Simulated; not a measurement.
```yaml
atoms:
  - { symbol: Li, position_ang: [0.0619, -0.0288, -2.2893] }
  - { symbol: S, position_ang: [-0.7541, -0.9290, -0.2477] }
  - { symbol: C, position_ang: [0.0002, 0.0346, 0.7553] }
  - { symbol: S, position_ang: [0.6920, 0.9231, 1.7816] }
```

Geometry: PBE0-D4/def2-TZVP.

The calculation used an electronic-structure code, RKS PBE0-D4/def2-TZVPPD.

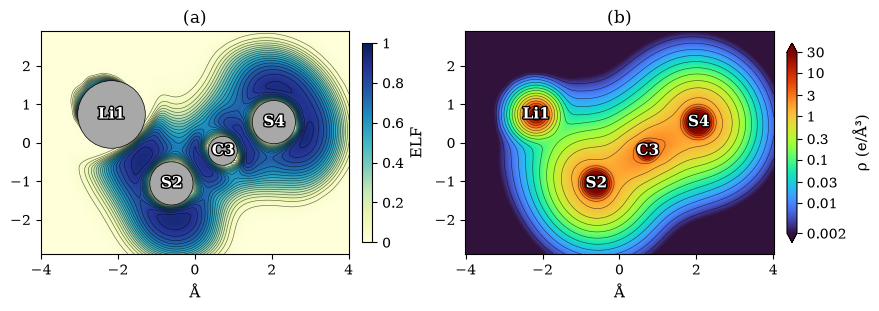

CLiS2 (charge +1). (a) ELF; (b) electron density on the molecular plane. Grey discs cover the atomic cores in the ELF map.

Question: What does the map show?

Answer: Atoms in the plane: Li, S and C. C–S (1.52 Å): ρ at the midpoint is about 1.9 e/Å³; the ELF peaks at about 0.85 between the atoms: a covalent bond. Li–S (2.38 Å): the density is about 0.35 e/Å³ at the midpoint; the ELF peaks at about 0.90 in the valence shell of S, 1.0 Å from its nucleus, and falls to about 0.05 next to Li (a largely ionic contact). C–S (1.58 Å): ρ is about 1.8 e/Å³ halfway; the ELF peaks at about 0.90 between the atoms: localised, covalent bonding. The ELF also peaks beside S4, away from the bonds: lone-pair regions.

Time and hardware: the PBE0-D4/def2-TZVPPD run behind this (4 atoms in its input) needed 2.4 s of wall time on 2 threads of Arm Neoverse V2. The command was `dft run in.yaml --threads 2 --pin off --events-out ev --progress --plain --max-ram 5222MiB`. The host was shared, and the program was a development build.
